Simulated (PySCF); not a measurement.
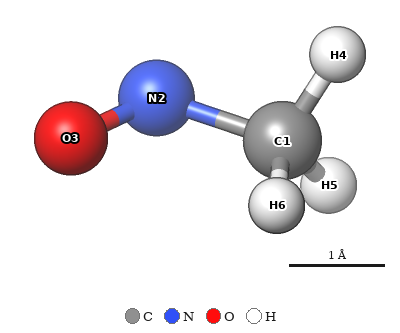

The structure (ball-and-stick view, seen at a tilt; atoms are numbered from 1 in the order of the input).

Run report: CH$_{3}$NO, excited-state calculation

- system: CH$_{3}$NO
- method: TDDFT CAM-B3LYP/def2-SVPD, vertical, gas phase, core orbitals frozen in the response (PySCF 2.14.0)

The geometry comes from this level: PBE0-D3(BJ)/def2-SVP.

**Input**
```
{"job": {"kind": "uv", "xc": "CAM-B3LYP", "basis": "def2-SVPD", "ip": true}, "charge": 0, "multiplicity": 1}
C     -0.408721     0.032874     0.042585
N      0.921052    -0.561150     0.210736
O      1.780313    -0.016414    -0.412891
H     -0.750936     0.339655     1.043854
H     -1.084147    -0.770242    -0.292674
H     -0.394433     0.879273    -0.660892
```

The first line tells a small driver script what to run in PySCF; the rest is the geometry in Å.

Machine: 1 CPU thread, shared host.

Command:
```bash
OMP_NUM_THREADS=1 python <driver script> task.json out
```

**What the program printed**
```
coarse grid: 5096 points
cycle   1  E = -169.4838802863  dE =  3.291e-01  |g| = 6.668e-01  |ddm| = 2.839e+00
cycle   2  E = -169.3017577641  dE =  1.821e-01  |g| = 1.232e+00  |ddm| = 1.142e+00
cycle   3  E = -169.5734133638  dE = -2.717e-01  |g| = 4.831e-02  |ddm| = 7.406e-01
cycle   4  E = -169.5738406427  dE = -4.273e-04  |g| = 2.396e-02  |ddm| = 7.155e-02
cycle   5  E = -169.5739653214  dE = -1.247e-04  |g| = 8.526e-03  |ddm| = 3.102e-02
cycle   6  E = -169.5739849488  dE = -1.963e-05  |g| = 1.636e-03  |ddm| = 1.085e-02
cycle   7  E = -169.5739861275  dE = -1.179e-06  |g| = 3.381e-04  |ddm| = 3.615e-03
final grid: 49528 points
cycle   8  E = -169.6064355312  dE = -8.837e-06  |g| = 3.005e-03  |ddm| = 2.197e-02
cycle   9  E = -169.6064329554  dE =  2.576e-06  |g| = 4.935e-03  |ddm| = 6.411e-03
cycle  10  E = -169.6064374308  dE = -4.475e-06  |g| = 5.112e-04  |ddm| = 3.191e-03
cycle  11  E = -169.6064374861  dE = -5.535e-08  |g| = 1.172e-04  |ddm| = 5.534e-04
cycle  12  E = -169.6064374888  dE = -2.712e-09  |g| = 3.481e-05  |ddm| = 1.542e-04
cycle  13  E = -169.6064374891  dE = -2.617e-10  |g| = 9.304e-06  |ddm| = 4.106e-05
```

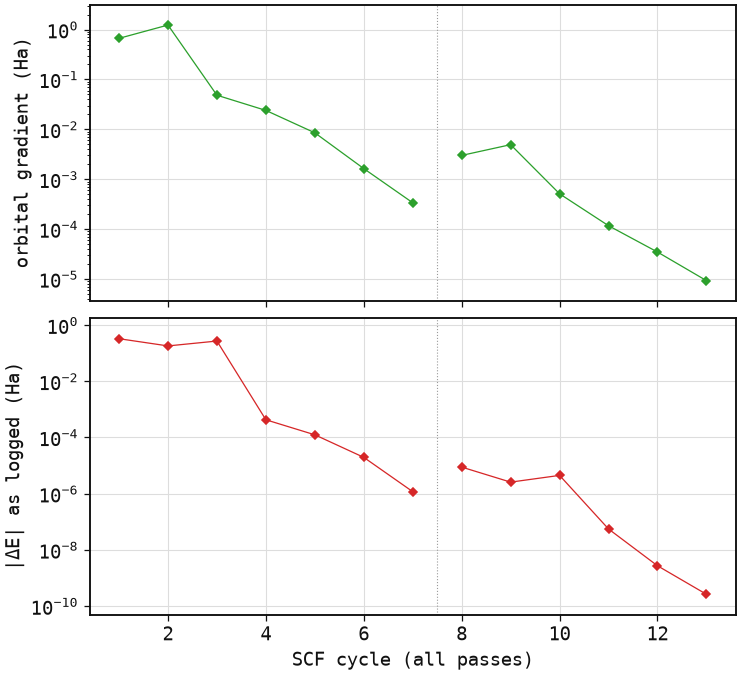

Convergence of the self-consistent field: orbital gradient and size of the energy change against the SCF cycle. The dotted line marks the change from a coarse to the final integration grid. The first 7 cycles use a coarse grid, the final grid takes over at cycle 8, and the field converges after 13 cycles in all.

```
converged SCF energy = -169.6064374891

Static polarisability (au): isotropic 26.821, principal 21.671 24.608 34.184

Singlet excitations
state   eV       nm        f      main configurations
  1   1.7915    692.1   0.00026   H->L 0.99
  2   6.7499    183.7   0.01084   H->L+1 0.89
  3   6.7590    183.4   0.00193   H-1->L 0.91
  4   7.9574    155.8   0.04054   H->L+2 0.55, H-2->L 0.24, H->L+4 0.12
  5   8.2754    149.8   0.02125   H->L+3 0.90
  6   8.3674    148.2   0.05347   H->L+4 0.69, H->L+2 0.25
  7   8.5683    144.7   0.01669   H->L+5 0.90
  8   8.6306    143.7   0.29602   H-2->L 0.66, H->L+2 0.13, H->L+4 0.10
  9   8.9013    139.3   0.00090   H->L+6 0.89
 10   9.4019    131.9   0.02432   H->L+7 0.53, H->L+8 0.37

Triplet excitations (Tamm-Dancoff, eV): 0.8016 5.4136 5.8362 6.5413
Vertical ionisation energy (delta-SCF) = 9.7043 eV
Vertical electron affinity (delta-SCF) = -0.0900 eV
```

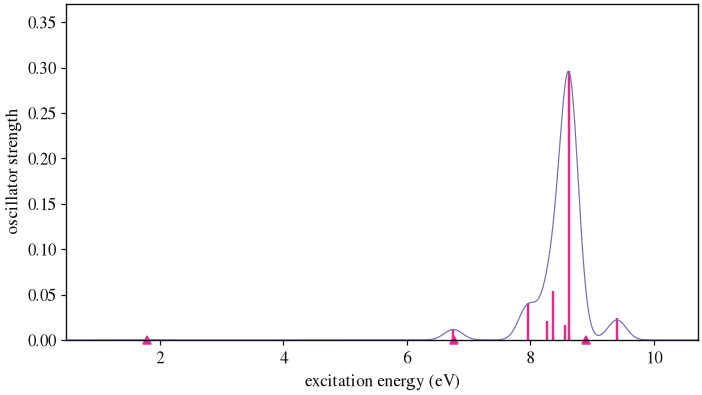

Computed excitations as sticks (degenerate states added up, dark ones marked on the axis), with a Gaussian envelope of 0.35 eV full width at half maximum, scaled to the tallest. Of the 10 states the lowest lies at 1.79 eV (f = 0.000); the strongest line is at 8.63 eV, or 144 nm (f = 0.296).

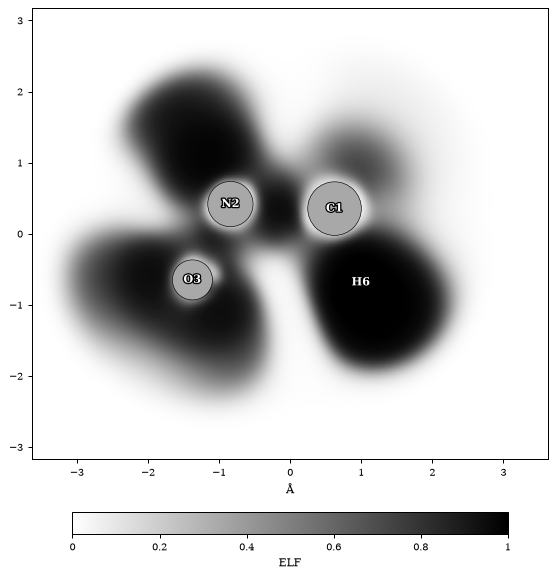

ELF on the plane of atoms N2, C1 and H6. Grey discs, where drawn, cover atomic cores. Atoms in the plane: C, N, O and H. N–O (1.19 Å): the ELF peaks at about 0.85 between the atoms; a multiple bond by its length, whose ELF region spreads away from the axis.

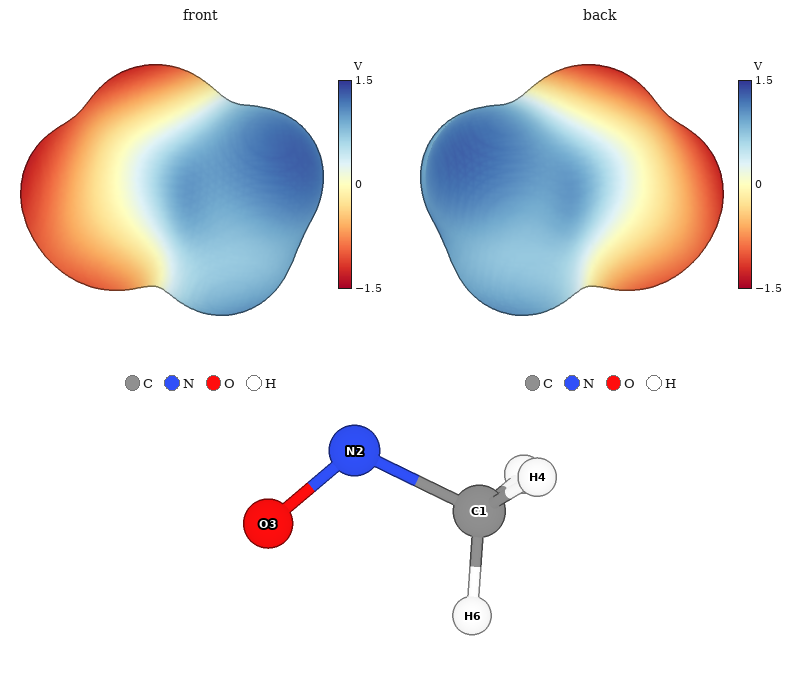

The electrostatic potential painted on the density surface at 0.002 e/bohr³, seen face on and from behind; the colour scale runs from red (negative) to blue (positive). The bare structure is drawn below in the same view. Its dipole moment is 2.58 D.

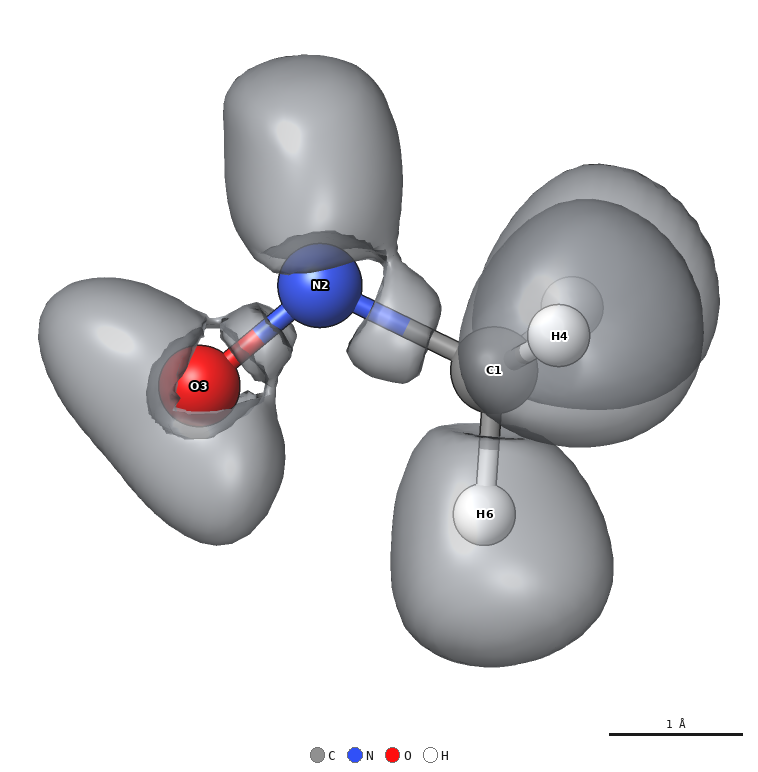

Isosurface of the electron localisation function at 0.75 (grey), seen face on. Core shells and regions of very low density are left out. Along the contacts the grid gives the following. N–O (1.19 Å): the ELF peaks at about 0.85 between the atoms; a double or triple bond.

**Key numbers**

| quantity | value |
| --- | --- |
| outcome | converged |
| total energy | −169.606437 hartree |
| HOMO | −8.29 eV |
| LUMO | −1.04 eV |
| dipole moment | 2.58 D |
| mean polarisability | 26.82 a.u. |
| vertical ionisation energy | 9.70 eV |
| vertical electron affinity | −0.09 eV |
| lowest singlet excitation | 1.79 eV |
| wall time | 18 s |
| peak memory | 0.39 GiB |

Hardware used: one thread of Arm Neoverse N1. The machine was shared with other jobs.
